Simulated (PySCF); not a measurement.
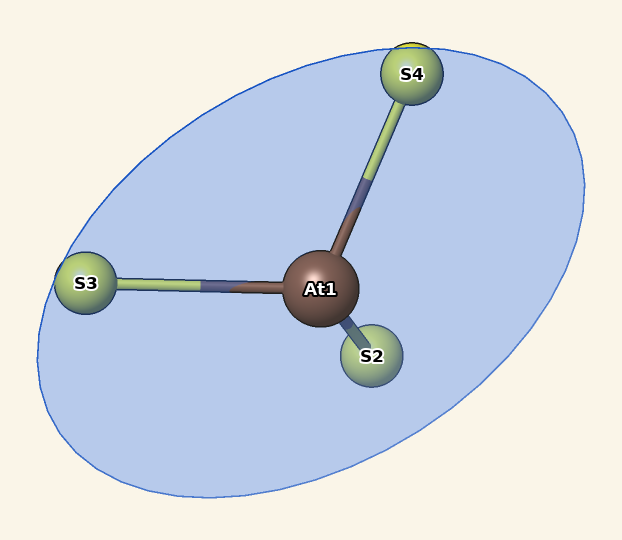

A disc through the centre of mass is drawn in. Distant atoms are faded towards the background colour. State: charge −1, singlet. The geometry was computed by an optimisation with PBE0/def2-SVPD with core potentials.

Is the plane of the disc a mirror plane of the structure?

No. The point group is C3v, with 1 C3 axis and 3 mirror planes, and this plane isn't one of its mirror planes.

Timing: the calculation behind this (4 atoms in its input) took 59 s on 4 threads (processor not recorded).
